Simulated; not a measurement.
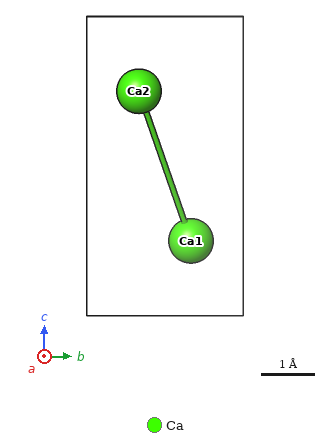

Figure 1. The input geometry (ball-and-stick view of the cell of the calculation, along the a axis; atoms are numbered from 1 in the order of the input). An atom can appear more than once, as a periodic image.

**Geometry relaxation, with input and output: Ca**

The run: geometry relaxation of Ca (P6₃/mmc, 2 atoms in the cell). Method and program: DFT, RPBE, plane waves, PAW, no spin polarisation.

Figures and captions count atoms from 1; the log counts them from 0 in places.

Output
```
Warning: relax: with tetrahedron occupations the Hellmann–Feynman forces and the energy need not agree along the walk (scf.occupations.method in the input reference, under Limitations); prefer a smearing scheme for the relaxation and re-run the relaxed geometry with tetrahedron occupations for the final energies/DOS
Warning: output.forces, output.stress, relax.cell or npt_langevin: where a Kohn–Sham band that disperses or a degenerate level is filled in part under the method tetrahedron, the forces or the stress that this run publishes need not agree with its energy (scf.occupations.method in the input reference, under Limitations); prefer a smearing scheme for the forces or the stress
Engine: dft, aarch64-unknown-linux-gnu
Pseudopotentials: kind: paw
Pseudopotential: Ca, paw, valence charge 10, recommended cutoff 420 eV (normal), Ca.paw
Functional definition: RPBE
  parameter kappa = 0.804
  parameter beta = 0.06672455060314922
  exchange = rpbe_x(kappa = kappa, mu = beta*pi^2/3)
  correlation = pbe_c(beta = beta)
Crystal: 2 atoms, lattice volume = 59.685 Å³
Basis set: ecut = 420 eV, 1141 PW (Γ), exchange–correlation on 48×48×80 points (8 copies of the dense FFT grid, shifted against one another)
Bands: 14, of which v1, the nominal top of the filled ones, is band 10 counted from 1 (9 counted from 0)
Symmetry: 24 space group operations
Space group: P63/mmc (ITA 194), of the structure as read, at distance tolerance 3.9e-5 Å
k-points: 76 of 864
Non-local potential: Ca, projectors of the file, l = 0: 3, l = 1: 2, l = 2: 2
PAW form: soft (Blöchl's): semilocal exchange-correlation on the pseudo side does not see the compensation charge
PAW frozen core: Ca, regenerated for the run's functional, and the local potential with it (the file was generated under x = pbe(κ = 0.804, μ = 0.2195149727645171), c = pbe(β = 0.06672455060314922))
PAW one-centre angular grid: Ca, 110 points (default); XC on 64 Gauss nodes
Initial density: superposition of atomic densities (neutral atoms: chi_scale 0, normalization atom), corrected by the library's trained network
Initial wavefunctions: pseudopotential atomic-orbital guess
Functional: x = rpbe, c = pbe(β = 0.06672455060314922)
SCF iter   1: F=—  HF=-3641.569382 eV  |F-HF|=—  |Δ(HF+E_count)|=         —  Δρ=4.19e-3  dr2=1.53e-2  ethr=1.77e-3  ⟨swp⟩=7.2  Hψ=7134  notcnv=0
preconditioner: auto → Kerker (q_TF=auto, 2.274 Å⁻¹)  [metal: no gap  n_scr=10 (ndim 8)  ℏωp=9.6 eV  f_vac=0.000]
SCF iter   2: F=—  HF=-3641.569574 eV  |F-HF|=—  |Δ(HF+E_count)|=   1.92e-4  Δρ=2.81e-3  dr2=7.51e-3  ethr=7.66e-5  ⟨swp⟩=1.1  Hψ=1681  notcnv=0
SCF iter   3: F=—  HF=-3641.569276 eV  |F-HF|=—  |Δ(HF+E_count)|=   2.98e-4  Δρ=5.08e-4  dr2=2.80e-4  ethr=3.76e-5  ⟨swp⟩=2.0  Hψ=1342  notcnv=0
SCF iter   4: F=—  HF=-3641.569251 eV  |F-HF|=—  |Δ(HF+E_count)|=   2.47e-5  Δρ=1.06e-4  dr2=6.68e-6  ethr=1.40e-6  ⟨swp⟩=2.2  Hψ=1470  notcnv=0
SCF iter   5: F=—  HF=-3641.569239 eV  |F-HF|=—  |Δ(HF+E_count)|=   1.25e-5  Δρ=1.59e-5  dr2=1.07e-7  ethr=3.34e-8  ⟨swp⟩=2.0  Hψ=1520  notcnv=0
SCF iter   6: F=—  HF=-3641.569238 eV  |F-HF|=—  |Δ(HF+E_count)|=   5.65e-7  Δρ=2.37e-6  dr2=2.79e-9  ethr=5.36e-10  ⟨swp⟩=2.5  Hψ=1876  notcnv=0
SCF iter   7: F=—  HF=-3641.569238 eV  |F-HF|=—  |Δ(HF+E_count)|=   2.93e-8  Δρ=6.33e-7  dr2=3.36e-10  ethr=1.00e-12  ⟨swp⟩=5.0  Hψ=3834  notcnv=0
SCF iter   8: F=-3641.569238 eV  HF=-3641.569238 eV  |F-HF|=2.73e-12  |Δ(HF+E_count)|=   8.24e-9  Δρ=1.56e-7  dr2=2.46e-11  ethr=1.00e-12  ⟨swp⟩=4.0  Hψ=3503  notcnv=0
SCF 1 converged in 8 iterations: F = -3641.569238 eV  dr2 = 2.46e-11
  greatest PAW one-centre occupation: 0.996 electrons in one spin orbital (limit 2), on the Ca atom at site 1 (counted from 0), in its partial waves of l = 0
relax step   1: F+E_penalty+E_count = -3641.56923842 eV  Δ(F+E_penalty+E_count) = +0.000e0 eV  max|allowed force component| = 3.701e-17 eV/Å  Δτ_max = 0.0000 Å  P = +11.929 GPa  Ω = 59.685 Å³  fix = [volume]  reactions: volume +11.929 GPa  (8 SCF iters, accepted)
Initial density: handed on by an earlier stage of this run
Initial wavefunctions: pseudopotential atomic-orbital guess (no wavefunctions were taken with the density)
iter 1 solved again at ethr=6.14e-8 eV; its pass at ethr=3.10e-3 eV (dr2=1.23e-5 eV) is discarded
SCF iter   1: F=—  HF=-3641.569253 eV  |F-HF|=—  |Δ(HF+E_count)|=         —  Δρ=7.37e-7  dr2=2.18e-10  ethr=6.14e-8  ⟨swp⟩=3.2  Hψ=10299  notcnv=0
eigensolver tolerance schedule: the retry pair's looser diagonalisation over-reported the residual by 56371.52 of it (diagonalisation noise at an unbounded share of the residual, at the tolerance the schedule requests for it); recorded, not acted on — ethr = c·dr2/N_el stays at c = 1.0e-1
SCF iter   2: F=—  HF=-3641.569238 eV  |F-HF|=—  |Δ(HF+E_count)|=   1.43e-5  Δρ=3.44e-7  dr2=2.89e-11  ethr=1.00e-12  ⟨swp⟩=2.8  Hψ=5416  notcnv=0
SCF iter   3: F=-3641.569238 eV  HF=-3641.569238 eV  |F-HF|=9.09e-13  |Δ(HF+E_count)|=   2.93e-9  Δρ=2.08e-7  dr2=1.05e-11  ethr=1.00e-12  ⟨swp⟩=2.0  Hψ=3468  notcnv=0
SCF 2 converged in 3 iterations: F = -3641.569238 eV  dr2 = 1.05e-11
relax step   2: F+E_penalty+E_count = -3641.56923842 eV  Δ(F+E_penalty+E_count) = -1.008e-9 eV  max|allowed force component| = 3.701e-17 eV/Å  Δτ_max = 0.0000 Å  P = +11.929 GPa  Ω = 59.685 Å³  fix = [volume]  reactions: volume +11.929 GPa  stress off target by 1.07e-1 GPa on what of the cell is left free  SCF on the basis re-selected at this cell (its energy is not comparable with the rows above)  (3 SCF iters)
```

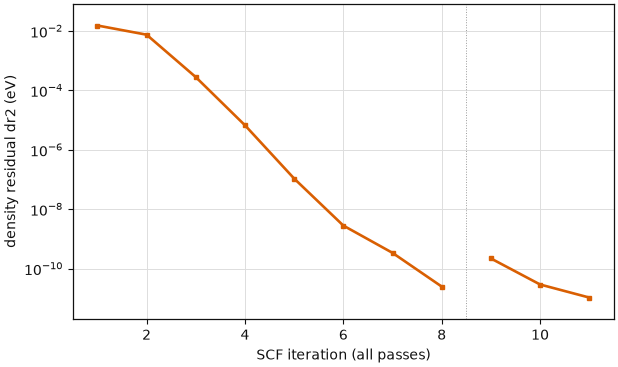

Figure 2. Convergence of the self-consistent field: density residual dr2 against the SCF iteration. The dotted lines part the SCF passes of the relaxation: geometry steps, rejected trials and re-solves on a re-selected basis. The passes take 8 and 3 iterations.

```
basis re-selected at this cell: Δ(F+E_penalty+E_count) = -1.008e-9 eV, ΔP = -0.000 GPa vs the last step (what re-selecting the basis moved, of the pressure what is left beyond the Pulay correction that the steps carried, after the strain that the cell walked since its last selection, with what the two solves' SCF thresholds leave and, on support functions, any second-order correction that the steps lacked; it is no measure of the basis error at this ecutwfc). This SCF's stress stands 1.07e-1 GPa from its target on what of the cell is left free (relax.cell.stress_tol is 1.30e-1 GPa) and its largest allowed force component is 3.70e-17 eV/Å (relax.f_tol is 5.00e-3 eV/Å): within both
SCF converged after 3 iterations
Stability not checked: this state was not tested for a lower state beside it, because cold or Methfessel-Paxton smearing, or corrected tetrahedra, fill the levels in a way that the test cannot read (fill_not_monotonic; see scf.lower_state_search)
Free energy (F): -3641.569238 eV
Harris-Foulkes:  -3641.569238 eV  (|F-HF|=9.09e-13)
Internal energy: -3641.569005 eV  (E = F + TS)
E sigma→0 (E₀):  -3641.569238 eV
Entropy (-TS):   -0.000234 eV (-0.117 meV/atom)
Fermi energy:    7.905033 eV
--- Per-component energies (eV) ---
  E_band       = -280.942493
  E_kinetic    = 560.342680
  E_local      = -1478.036285  (includes V_loc(G=0)·N_el)
  E_nonlocal   = 126.536582
  E_hartree    = 491.089005
  E_xc         = -276.266288
  E_vxc        = -343.615226  (∫ρ·V_xc dr)
  E_paw        = -1724.374461  (= ΣΔE_a)
  E_vpaw       = -128.348327  (= ΣTr[D̂ρ^β])
  E_aug_tail   = -0.000013  (compensation charges beyond the density's cutoff)
  E_ewald      = -1340.757741
  E_core_change = -0.102483  (= ΣΔE_core)
  E_smearing   = -0.000234  (= −TS)
  E_closure    = 0.000000  (closes the sum)
  Σ components = -3641.569238   (vs F -3641.569238, Δ=0.00e0)
--- Forces (eV/Å), atoms counted from 1 ---
  atom   1  Ca     0.00000000    -0.00000000     0.00000000
  atom   2  Ca     0.00000000     0.00000000     0.00000000
  max |Σ_I F_I| component: 4.63e-18 eV/Å
--- Stress (GPa, compression-positive) ---
       11.875356       0.000000       0.000000
        0.000000      11.875356       0.000000
        0.000000       0.000000      12.035893
  P = ⅓ Tr σ = 11.9289 GPa (119.289 kbar)
--- Band table (eV; the first three rows and the last of 76) ---
  k-point 0: bands = ["-33.4981", "-33.4388", "-14.6763", "-14.3070", "-14.3070", "-14.2542", "-14.2542", "-14.2371", "3.3248", "6.7180", "8.0929", "10.5915", "10.6796", "10.6796"]
  k-point 1: bands = ["-33.4941", "-33.4428", "-14.6480", "-14.3034", "-14.3034", "-14.2678", "-14.2578", "-14.2578", "3.4824", "6.2929", "8.3816", "10.4369", "10.6400", "10.6400"]
  k-point 2: bands = ["-33.4834", "-33.4537", "-14.5701", "-14.3506", "-14.2938", "-14.2938", "-14.2675", "-14.2675", "3.9368", "5.4735", "8.9032", "10.0241", "10.6110", "10.6110"]
  k-point 75: bands = ["-33.4181", "-33.4181", "-14.6050", "-14.6050", "-14.5299", "-14.5299", "-14.3216", "-14.3216", "8.0223", "8.0223", "8.5010", "8.5010", "8.6380", "8.6380"]
--- Relaxed structure (1 steps of the walk, 1 accepted, 1 SCFs on fresh bases) ---
  F+E_penalty+E_count = -3641.56923842 eV   max|allowed force component| = 3.701e-17 eV/Å   (the final SCF, on the basis selected at the relaxed cell)
  cell:  # Å, volume = 59.6848 Å³
    - [3.463113867203828, 0.0, 0.0]
    - [-1.731556933601914, 2.9991445851966847, 0.0]
    - [0.0, 0.0, 5.7464457788]
  atoms:
    - { symbol: Ca, position: [0.33333333333333337, 0.6666666666666667, 0.25] }
    - { symbol: Ca, position: [0.6666666666666667, 0.33333333333333337, 0.7499999999999999] }
```

Trajectory as extended XYZ (Å, eV, eV/Å), 2 frames, from step=1 to step=2
```
2
Lattice="3.4631 0.0000 0.0000 -1.7316 2.9991 0.0000 0.0000 0.0000 5.7464" Properties=species:S:1:pos:R:3:forces:R:3 step=1 energy=-3641.56924 pressure_GPa=11.93
Ca    0.0000    1.9994    1.4366    0.0000   0.0000   0.0000
Ca    1.7316    0.9997    4.3098    0.0000   0.0000   0.0000
2
Lattice="3.4631 0.0000 0.0000 -1.7316 2.9991 0.0000 0.0000 0.0000 5.7464" Properties=species:S:1:pos:R:3:forces:R:3 step=2 energy=-3641.56924 pressure_GPa=11.93
Ca    0.0000    1.9994    1.4366    0.0000   0.0000   0.0000
Ca    1.7316    0.9997    4.3098    0.0000   0.0000   0.0000
```

This output came from the following input.

The input
```yaml
crystal:
  lattice:
    - [3.4631138672, 0.0, 0.0]
    - [-1.7315569336, 2.9991445852, 0.0]
    - [0.0, 0.0, 5.7464457788]
  atoms:
    - { symbol: Ca, position: [0.3333333333, 0.6666666667, 0.25] }
    - { symbol: Ca, position: [0.6666666667, 0.3333333333, 0.75] }
kpoints:
  mp_grid: { grid: [12, 12, 6] }
scf:
  occupations: { method: tetrahedron }
hamiltonian:
  xc: rpbe
  pseudopotentials: { kind: paw }
output:
  forces: true
  stress: true
relax:
  f_tol: 0.005
  max_steps: 30
  cell: { stress_tol: 0.13, fix: [volume] }
```

Launched with:
```bash
dft run input.yaml --threads 1 --pin off --max-ram 2048MiB --backend cpu --events-out ev --progress --plain --runs-dir out
```

Summary

- outcome: converged
- space group (tolerance 0.01 Å): P6₃/mmc (194)
- electrons treated: 20
- free energy: −3641.5692 eV
- Fermi energy: 7.905 eV
- pressure: 11.93 GPa
- final volume: 59.68 Å³
- largest force (length of the vector) at the end: under 0.001 eV/Å
- final cell: a = 3.463 Å, b = 3.463 Å, c = 5.746 Å, α = 90.00°, β = 90.00°, γ = 120.00°
- hardware: 1 thread of Arm Neoverse V1, 112 GiB of memory available, shared host
- wall time: 6.8 s
- peak memory: 0.33 GiB

Settings chosen away from the usual ones: scf.occupations.width = null, scf.occupations.method = "tetrahedron", hamiltonian.xc = "rpbe". Notes on the run: forces and stress from tetrahedron occupations may miss the slope of the energy. The cell is under a pressure of 11.9 GPa at this level, so it is not at its equilibrium volume.
